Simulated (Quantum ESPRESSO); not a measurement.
# Carriers in GeBr2 (invented, CdI2 type), part 2 of 6

Aim: where do the bands of GeBr2 (invented, CdI2 type) have their extrema, how heavy are electrons and holes, and what Seebeck coefficient follows?

Quantum ESPRESSO 7.5; DFT LDA, scalar-relativistic, plane waves, PseudoDojo norm-conserving pseudopotentials.

So far, gap on the ground-state mesh (eV): step 2 (a first look on a coarse mesh) 1.89.

## (3) Relaxation

Gaps and masses hang on the geometry, which is therefore relaxed at this level first.

relax.in

```
&CONTROL
  calculation   = 'vc-relax'
  prefix        = 'x'
  outdir        = './tmp'
  pseudo_dir    = './pseudo'
  tprnfor       = .true.
  tstress       = .true.
  forc_conv_thr = 2.0d-05
  etot_conv_thr = 1.0d-07
  nstep         = 40
/
&SYSTEM
  ibrav       = 0
  nat         = 3
  ntyp        = 2
  ecutwfc     = 78.0
  occupations = 'fixed'
  nbnd        = 16
/
&ELECTRONS
  conv_thr         = 1.0d-11
  mixing_beta      = 0.7
  electron_maxstep = 100
/
&IONS
/
&CELL
  press_conv_thr = 0.1
/
ATOMIC_SPECIES
 Ge     72.6300  Ge.upf
 Br     79.9040  Br.upf
CELL_PARAMETERS angstrom
     3.804231260    0.000000000    0.000000000
    -1.902115630    3.294560913    0.000000000
     0.000000000    0.000000000    6.406140000
ATOMIC_POSITIONS crystal
 Ge     0.000000000   0.000000000   0.000000000
 Br     0.333333333   0.666666667   0.242435000
 Br     0.666666667   0.333333333   0.757565000
K_POINTS automatic
 9 9 4 0 0 0
```

Started as:

```console
OMP_NUM_THREADS=1 mpirun -n 4 pw.x -nk 4 -in relax.in > relax.out
```

Log:

```text
[banner, memory and clock lines left out]
Program PWSCF v.7.5

     Message from routine setup:
     using ibrav=0 with symmetry is DISCOURAGED, use correct ibrav instead

     G-vector sticks info

     bravais-lattice index     =            0
     lattice parameter (alat)  =       7.1890  a.u.
     unit-cell volume          =     541.8231 (a.u.)^3
     number of atoms/cell      =            3
     number of atomic types    =            2
     number of electrons       =        28.00
     number of Kohn-Sham states=           16
     kinetic-energy cutoff     =      78.0000  Ry
     charge density cutoff     =     312.0000  Ry
     scf convergence threshold =      1.0E-11
     mixing beta               =       0.7000
     number of iterations used =            8  plain     mixing
     energy convergence thresh.=      1.0E-07
     force convergence thresh. =      2.0E-05
     press convergence thresh. =      1.0E-01
     Exchange-correlation= SLA  PW   NOGX NOGC
                           (   1   4   0   0   0   0   0)
     nstep                     =           40

     celldm(1)=   7.188955  celldm(2)=   0.000000  celldm(3)=   0.000000
     celldm(4)=   0.000000  celldm(5)=   0.000000  celldm(6)=   0.000000

     crystal axes: (cart. coord. in units of alat)
               a(1) = (   1.000000   0.000000   0.000000 )
               a(2) = (  -0.500000   0.866025   0.000000 )
               a(3) = (   0.000000   0.000000   1.683951 )

     reciprocal axes: (cart. coord. in units 2 pi/alat)
               b(1) = (  1.000000  0.577350 -0.000000 )
               b(2) = (  0.000000  1.154701  0.000000 )
               b(3) = (  0.000000 -0.000000  0.593841 )

     PseudoPot. # 1 for Ge read from file:
     ./pseudo/Ge.upf
     Pseudo is Norm-conserving + core correction, Zval = 14.0
     Using radial grid of 1524 points,  6 beta functions with:
                l(1) =   0
                l(2) =   0
                l(3) =   1
                l(4) =   1
                l(5) =   2
                l(6) =   2

     PseudoPot. # 2 for Br read from file:
     ./pseudo/Br.upf
     Pseudo is Norm-conserving + core correction, Zval =  7.0
     Using radial grid of 1084 points,  6 beta functions with:
                l(1) =   0
                l(2) =   0
                l(3) =   1
                l(4) =   1
                l(5) =   2
                l(6) =   2

     atomic species   valence    mass     pseudopotential
     Ge               14.00    72.63000     Ge( 1.00)
     Br                7.00    79.90400     Br( 1.00)

     12 Sym. Ops., with inversion, found

   Cartesian axes

     site n.     atom                  positions (alat units)
         1        Ge     tau(   1) = (   0.0000000   0.0000000   0.0000000  )
         2        Br     tau(   2) = (  -0.0000000   0.5773503   0.4082487  )
         3        Br     tau(   3) = (   0.5000000   0.2886751   1.2757025  )

     number of k points=    43
                       cart. coord. in units 2pi/alat
        k(    1) = (   0.0000000   0.0000000   0.0000000), wk =   0.0061728
        k(    2) = (   0.0000000   0.0000000   0.1484604), wk =   0.0123457
        k(    3) = (   0.0000000   0.0000000  -0.2969207), wk =   0.0061728
        k(    4) = (   0.0000000   0.1283001   0.0000000), wk =   0.0370370
        k(    5) = (   0.0000000   0.1283001   0.1484604), wk =   0.0370370
        k(    6) = (   0.0000000   0.1283001  -0.2969207), wk =   0.0370370
        k(    7) = (   0.0000000   0.2566001   0.0000000), wk =   0.0370370
        k(    8) = (   0.0000000   0.2566001   0.1484604), wk =   0.0370370
        k(    9) = (   0.0000000   0.2566001  -0.2969207), wk =   0.0370370
        k(   10) = (   0.0000000   0.3849002   0.0000000), wk =   0.0370370
        k(   11) = (   0.0000000   0.3849002   0.1484604), wk =   0.0370370
        k(   12) = (   0.0000000   0.3849002  -0.2969207), wk =   0.0370370
        k(   13) = (   0.0000000   0.5132002   0.0000000), wk =   0.0370370
        k(   14) = (   0.0000000   0.5132002   0.1484604), wk =   0.0370370
        k(   15) = (   0.0000000   0.5132002  -0.2969207), wk =   0.0370370
        k(   16) = (   0.1111111   0.1924501   0.0000000), wk =   0.0370370
[...]
Dense  grid:    50427 G-vectors     FFT dimensions: (  45,  45,  72)

     Initial potential from superposition of free atoms

     starting charge      27.9993, renormalised to      28.0000
     Starting wfcs are   17 randomized atomic wfcs

     per-process dynamical memory:    52.0 Mb

     Self-consistent Calculation

     iteration #  1     ecut=    78.00 Ry     beta= 0.70
     Davidson diagonalization with overlap
     ethr =  1.00E-02,  avg # of iterations =  2.7

     Threshold (ethr) on eigenvalues was too large:
     Diagonalizing with lowered threshold

     Davidson diagonalization with overlap
     ethr =  1.30E-04,  avg # of iterations =  3.9

     total energy              =    -241.70270040 Ry
     estimated scf accuracy    <       0.02731609 Ry

     iteration #  2     ecut=    78.00 Ry     beta= 0.70
     Davidson diagonalization with overlap
     ethr =  9.76E-05,  avg # of iterations =  2.8

     total energy              =    -241.70698108 Ry
     estimated scf accuracy    <       0.02498231 Ry

     iteration #  3     ecut=    78.00 Ry     beta= 0.70
     Davidson diagonalization with overlap
     ethr =  8.92E-05,  avg # of iterations =  2.1

     total energy              =    -241.71278662 Ry
     estimated scf accuracy    <       0.00114226 Ry

     iteration #  4     ecut=    78.00 Ry     beta= 0.70
     Davidson diagonalization with overlap
     ethr =  4.08E-06,  avg # of iterations =  3.6

     total energy              =    -241.71302562 Ry
     estimated scf accuracy    <       0.00005112 Ry

     iteration #  5     ecut=    78.00 Ry     beta= 0.70
     Davidson diagonalization with overlap
     ethr =  1.83E-07,  avg # of iterations =  3.0

     total energy              =    -241.71303182 Ry
     estimated scf accuracy    <       0.00000296 Ry

     iteration #  6     ecut=    78.00 Ry     beta= 0.70
     Davidson diagonalization with overlap
     ethr =  1.06E-08,  avg # of iterations =  3.3

     total energy              =    -241.71303293 Ry
     estimated scf accuracy    <       0.00000010 Ry

     iteration #  7     ecut=    78.00 Ry     beta= 0.70
     Davidson diagonalization with overlap
     ethr =  3.61E-10,  avg # of iterations =  3.1

     total energy              =    -241.71303296 Ry
     estimated scf accuracy    <       0.00000003 Ry

     iteration #  8     ecut=    78.00 Ry     beta= 0.70
[...]
Ge               14.00    72.63000     Ge( 1.00)
     Br                7.00    79.90400     Br( 1.00)

     12 Sym. Ops., with inversion, found

   Cartesian axes

     site n.     atom                  positions (alat units)
         1        Ge     tau(   1) = (  -0.0000000   0.0000000   0.0000000  )
         2        Br     tau(   2) = (  -0.0000000   0.5942721   0.4201302  )
         3        Br     tau(   3) = (   0.5146548   0.2971361   1.1867311  )

     number of k points=    43
                       cart. coord. in units 2pi/alat
[...]
k(   36) = (   0.3238417   0.5609102  -0.3111656), wk =   0.0123457
        k(   37) = (  -0.0000000   0.1246467  -0.1555828), wk =   0.0370370
        k(   38) = (  -0.0000000   0.2492934  -0.1555828), wk =   0.0370370
        k(   39) = (  -0.0000000   0.3739402  -0.1555828), wk =   0.0370370
        k(   40) = (  -0.0000000   0.4985869  -0.1555828), wk =   0.0370370
        k(   41) = (  -0.1079472   0.3116168  -0.1555828), wk =   0.0740741
        k(   42) = (  -0.1079472   0.4362635  -0.1555828), wk =   0.0740741
        k(   43) = (  -0.2158945   0.4985869  -0.1555828), wk =   0.0740741

     Dense  grid:    50921 G-vectors     FFT dimensions: (  45,  45,  72)

     Initial potential from superposition of free atoms

     starting charge      27.9993, renormalised to      28.0000
     Starting wfcs are   17 randomized atomic wfcs

     per-process dynamical memory:    55.6 Mb

     Self-consistent Calculation

[...]
c_bands:  1 eigenvalues not converged
[...]
total energy              =    -241.72027064 Ry
[...]
iteration #  6     ecut=    78.00 Ry     beta= 0.70
     Davidson diagonalization with overlap
     ethr =  1.07E-08,  avg # of iterations =  3.7

     total energy              =    -241.72027185 Ry
     estimated scf accuracy    <       0.00000003 Ry

     iteration #  7     ecut=    78.00 Ry     beta= 0.70
     Davidson diagonalization with overlap
     ethr =  1.17E-10,  avg # of iterations =  4.2

     total energy              =    -241.72027186 Ry
     estimated scf accuracy    <       0.00000002 Ry

     iteration #  8     ecut=    78.00 Ry     beta= 0.70
     Davidson diagonalization with overlap
     ethr =  8.90E-11,  avg # of iterations =  2.0

     total energy              =    -241.72027187 Ry
     estimated scf accuracy    <          1.6E-09 Ry

     iteration #  9     ecut=    78.00 Ry     beta= 0.70
     Davidson diagonalization with overlap
     ethr =  5.56E-12,  avg # of iterations =  2.8

     total energy              =    -241.72027187 Ry
     estimated scf accuracy    <          4.0E-10 Ry

     iteration # 10     ecut=    78.00 Ry     beta= 0.70
     Davidson diagonalization with overlap
     ethr =  1.44E-12,  avg # of iterations =  2.0

     total energy              =    -241.72027187 Ry
     estimated scf accuracy    <          8.9E-12 Ry

     iteration # 11     ecut=    78.00 Ry     beta= 0.70
     Davidson diagonalization with overlap
     ethr =  1.00E-13,  avg # of iterations =  2.7

     total energy              =    -241.72027187 Ry
     estimated scf accuracy    <          9.4E-13 Ry

     iteration # 12     ecut=    78.00 Ry     beta= 0.70
     Davidson diagonalization with overlap
     ethr =  1.00E-13,  avg # of iterations =  1.0

     total energy              =    -241.72027187 Ry
     estimated scf accuracy    <          2.7E-13 Ry

     iteration # 13     ecut=    78.00 Ry     beta= 0.70
     Davidson diagonalization with overlap
     ethr =  1.00E-13,  avg # of iterations =  1.0

     End of self-consistent calculation

          k = 0.0000 0.0000 0.0000 (  6381 PWs)   bands (ev):

[...]
k =-0.0000-0.0000 0.1556 (  6368 PWs)   bands (ev):

[...]
k =-0.0000 0.1246 0.1556 (  6394 PWs)   bands (ev):

[...]
k =-0.0000 0.2493 0.1556 (  6380 PWs)   bands (ev):

[...]
k =-0.0000 0.3739 0.1556 (  6385 PWs)   bands (ev):

[...]
k =-0.0000 0.4986 0.1556 (  6354 PWs)   bands (ev):

[...]
k =-0.0000 0.4986-0.3112 (  6358 PWs)   bands (ev):

[...]
k = 0.1079 0.1870 0.1556 (  6390 PWs)   bands (ev):

[...]
k = 0.1079 0.3116 0.1556 (  6374 PWs)   bands (ev):

[...]
k = 0.1079 0.4363 0.1556 (  6371 PWs)   bands (ev):

[...]
k = 0.1079 0.5609-0.0000 (  6370 PWs)   bands (ev):

[...]
k = 0.1079 0.5609 0.1556 (  6344 PWs)   bands (ev):

[...]
k = 0.1079 0.5609-0.3112 (  6358 PWs)   bands (ev):

[...]
k = 0.2159 0.3739-0.0000 (  6362 PWs)   bands (ev):

[...]
k = 0.2159 0.3739 0.1556 (  6364 PWs)   bands (ev):

[...]
k = 0.2159 0.3739-0.3112 (  6386 PWs)   bands (ev):

[...]
k = 0.2159 0.4986-0.0000 (  6349 PWs)   bands (ev):

[...]
k = 0.2159 0.4986 0.1556 (  6359 PWs)   bands (ev):

[...]
k = 0.2159 0.4986-0.3112 (  6360 PWs)   bands (ev):

[...]
k = 0.3238 0.5609-0.0000 (  6330 PWs)   bands (ev):

[...]
k = 0.3238 0.5609 0.1556 (  6345 PWs)   bands (ev):

[...]
k = 0.3238 0.5609-0.3112 (  6348 PWs)   bands (ev):

[...]
k =-0.0000 0.1246-0.1556 (  6394 PWs)   bands (ev):

[...]
k =-0.0000 0.2493-0.1556 (  6380 PWs)   bands (ev):

[...]
k =-0.0000 0.3739-0.1556 (  6385 PWs)   bands (ev):

[...]
k =-0.0000 0.4986-0.1556 (  6354 PWs)   bands (ev):

   -19.5686 -19.5604 -19.5595 -19.5552 -19.5545  -9.8011  -9.6041  -3.0980
    -0.0490   1.3655   1.6990   2.8403   2.9277   3.8042   7.6206   8.7115

          k =-0.1079 0.3116-0.1556 (  6374 PWs)   bands (ev):

   -19.5656 -19.5604 -19.5591 -19.5576 -19.5559 -10.0922  -9.6525  -2.7913
     0.5532   1.5077   1.8820   2.7174   3.1766   4.5234   7.5880   8.4118

          k =-0.1079 0.4363-0.1556 (  6371 PWs)   bands (ev):

   -19.5673 -19.5602 -19.5597 -19.5562 -19.5548  -9.8621  -9.5990  -3.0101
     0.0796   1.3575   1.5299   2.5835   3.0322   4.2538   7.7143   8.6451

          k =-0.2159 0.4986-0.1556 (  6359 PWs)   bands (ev):

   -19.5662 -19.5618 -19.5587 -19.5564 -19.5551  -9.7184  -9.5839  -3.1217
     0.2171   0.8594   1.2626   2.3434   2.8614   4.2945   8.1670   8.7456

     highest occupied, lowest unoccupied level (ev):     4.7003    6.5534

!    total energy              =    -241.72027187 Ry
     estimated scf accuracy    <          1.4E-14 Ry

     The total energy is the sum of the following terms:
     one-electron contribution =    -127.48071356 Ry
     hartree contribution      =      77.65143707 Ry
     xc contribution           =     -63.51116990 Ry
     ewald contribution        =    -128.37982547 Ry

     convergence has been achieved in  13 iterations

     Forces acting on atoms (cartesian axes, Ry/au):

     atom    1 type  1   force =    -0.00000000    0.00000000   -0.00000000
     atom    2 type  2   force =     0.00000000    0.00000000   -0.00000261
     atom    3 type  2   force =    -0.00000000    0.00000000    0.00000261

     Total force =     0.000004     Total SCF correction =     0.000000

     Computing stress (Cartesian axis) and pressure

          total   stress  (Ry/bohr**3)                   (kbar)     P=        0.35
   0.00000360  -0.00000000  -0.00000000            0.53       -0.00       -0.00
   0.00000000   0.00000360  -0.00000000            0.00        0.53       -0.00
  -0.00000000  -0.00000000   0.00000004           -0.00       -0.00        0.01

     XML data file, charge density, pseudopotentials, collected wavefunctions
```

Run time: 5.5 min. Hardware: 4 MPI ranks of Arm Neoverse V2, shared host; peak memory 0.11 GiB; 22 min of CPU time.

Relaxation path:

| step | energy less that of the first step (eV) | largest force (eV/Å) | volume (Å³) |
| --- | --- | --- | --- |
| 1 | 0.0000 | 0.6513 | 80.29 |
| 2 | -0.0444 | 0.4339 | 81.84 |
| 3 | -0.0721 | 0.2165 | 83.50 |
| 4 | -0.0805 | 0.0453 | 84.88 |
| 5 | -0.0812 | 0.0288 | 84.98 |
| 6 | -0.0820 | 0.0200 | 85.00 |
| 7 | -0.0831 | 0.0141 | 84.97 |
| 8 | -0.0846 | 0.0102 | 84.88 |
| 9 | -0.0867 | 0.0087 | 84.69 |
| 10 | -0.0895 | 0.0101 | 84.35 |
| 11 | -0.0927 | 0.0158 | 83.78 |
| 12 | -0.0953 | 0.0274 | 82.79 |
| 13 | -0.0958 | 0.0353 | 82.36 |
| 14 | -0.0963 | 0.0447 | 81.97 |
| 15 | -0.0970 | 0.0554 | 81.44 |
| 16 | -0.0974 | 0.0505 | 81.25 |
| 17 | -0.0977 | 0.0315 | 81.17 |
| 18 | -0.0978 | 0.0105 | 81.16 |
| 19 | -0.0979 | 0.0005 | 81.17 |
| 20 | -0.0979 | 0.0003 | 81.17 |
| 21 | -0.0979 | 0.0000 | 81.17 |
| 22 | -0.0985 | 0.0001 | 81.17 |

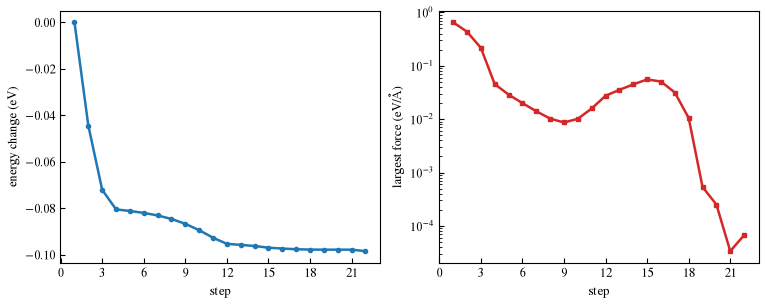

Energy and largest force along the relaxation.

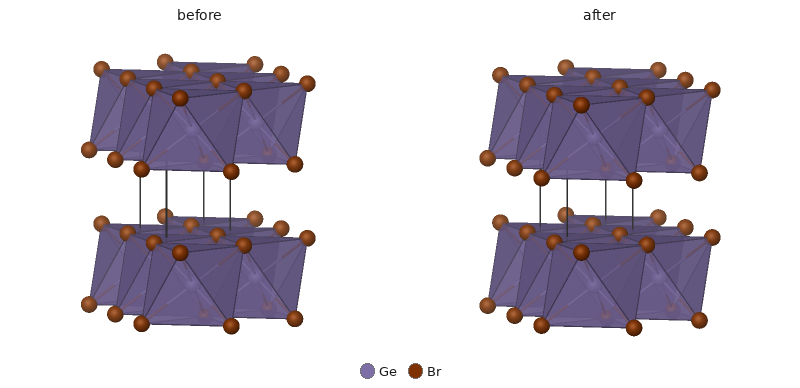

The structure before and after the relaxation, drawn at the same scale.

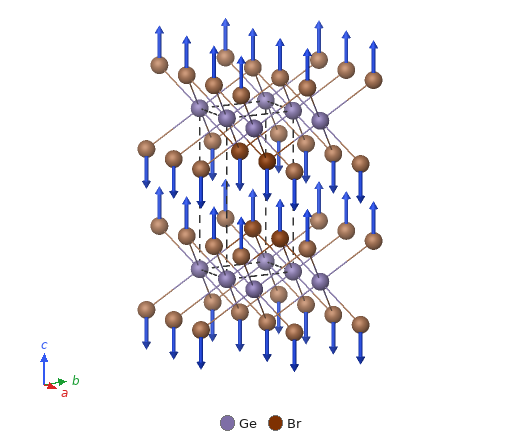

Displacements in the relaxation, exaggerated, measured against the changing cell; the longest in the cell stands for 0.12 Å. 2×1×1 cells are drawn. Some periodic images of atoms are drawn too.

| conventional cell, symmetrised | before | after | change |
| --- | --- | --- | --- |
| a (Å) | 3.804 | 3.916 | +2.9 % |
| b (Å) | 3.804 | 3.916 | +2.9 % |
| c (Å) | 6.406 | 6.113 | -4.6 % |
| volume (Å³/atom) | 26.76 | 27.06 | +1.1 % |

The atoms that moved most (Å, as changes of fractional coordinates times the final cell):

| atom | dx | dy | dz | length |
| --- | --- | --- | --- | --- |
| Br3 | 0.000 | 0.000 | -0.116 | 0.116 |
| Br2 | 0.000 | 0.000 | 0.116 | 0.116 |

The relaxed structure:

```
Ge Br
1.0
     3.91573    0.00000    0.00000
    -1.95787    3.39112    0.00000
     0.00000    0.00000    6.11287
Ge Br
1 2
Direct
  0.00000 0.00000 0.00000
  0.33333 0.66667 0.26146
  0.66667 0.33333 0.73854
```

Numbers from this step:

```
free energy                  : -3288.7718 eV
energy per atom              : -1096.2573 eV
volume per atom              : 27.06 Å³
pressure                     : 0.03567 GPa
gap on the ground-state mesh : 1.853 eV
```

The relaxation ends with a largest force of 6.7e-5 eV/Å.

[end of part 2 of 6]

[Launcher and loader lines and one remark on files are left out of these logs.]

[Logs are printed without paths, hosts, clocks, repeated set-up lines and the standing remarks that a program may print on its own settings, such as how far it seeks lower states.]

[Hosts, paths, dates, database ids (printed as entryN), source tags and the programs' standing remarks are cut or masked in the printed files.]
